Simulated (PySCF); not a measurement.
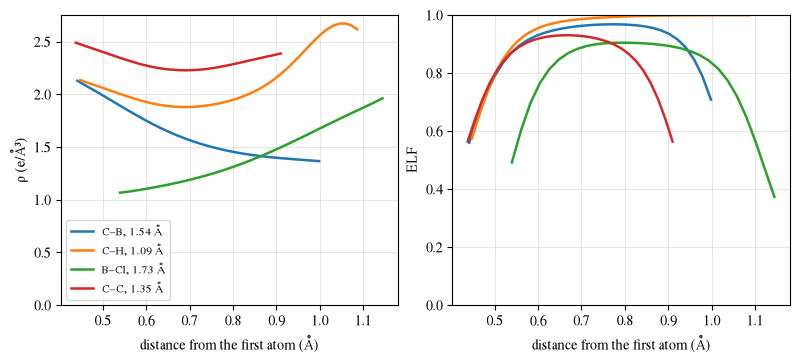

Figure 1: C₅H₉BCl₂ (SMILES CC/C(C)=C\B(Cl)Cl). Electron density and ELF along straight lines between neighbouring atoms. The curves leave out the atomic cores.

Geometry: GFN2-xTB.

Level of theory: PySCF 2.14.0, PBE0/pcSseg-1, SCF density, gas phase, non-relativistic.

```yaml
atoms:
  - { symbol: C, position_ang: [-0.7364, -1.7799, -0.1462] }
  - { symbol: C, position_ang: [-0.3164, -0.7858, 0.9414] }
  - { symbol: C, position_ang: [-0.1510, 0.5865, 0.3628] }
  - { symbol: C, position_ang: [-1.3704, 1.4458, 0.4472] }
  - { symbol: C, position_ang: [0.9771, 1.0414, -0.2176] }
  - { symbol: B, position_ang: [2.3467, 0.3767, -0.4193] }
  - { symbol: Cl, position_ang: [2.7637, -1.2443, 0.0069] }
  - { symbol: Cl, position_ang: [3.6088, 1.3218, -1.1469] }
  - { symbol: H, position_ang: [-1.6673, -1.4690, -0.6149] }
  - { symbol: H, position_ang: [-0.8793, -2.7665, 0.2865] }
  - { symbol: H, position_ang: [0.0320, -1.8450, -0.9111] }
  - { symbol: H, position_ang: [0.6159, -1.1274, 1.3880] }
  - { symbol: H, position_ang: [-1.0847, -0.7624, 1.7166] }
  - { symbol: H, position_ang: [-1.2536, 2.3712, -0.1096] }
  - { symbol: H, position_ang: [-2.2352, 0.9051, 0.0656] }
  - { symbol: H, position_ang: [-1.5753, 1.6888, 1.4899] }
  - { symbol: H, position_ang: [0.9185, 2.0551, -0.6028] }
```

> What can be read from the curves?

C–B (1.54 Å): the density is about 1.5 e/Å³ at the midpoint; the ELF peaks at about 0.95 between the atoms; a covalent bond.
C–H (1.09 Å): ρ is about 2 e/Å³ halfway; the ELF climbs to about 1 towards the hydrogen, as it does in any bond to H: an ordinary covalent bond to hydrogen.
B–Cl (1.73 Å): ρ at the midpoint is about 1.4 e/Å³; the ELF peaks at about 0.90 between the atoms: a shared but strongly polarised pair.
C–C (1.35 Å): ρ is about 2.2 e/Å³ halfway; the ELF peaks at about 0.95 between the atoms (localised, covalent bonding).

Run time: the PBE0/pcSseg-1 NMR shielding run behind this (17 atoms in its input) took 74 s on one thread of Arm Neoverse N1, with a peak memory of 0.79 GiB. The host was shared with other jobs.
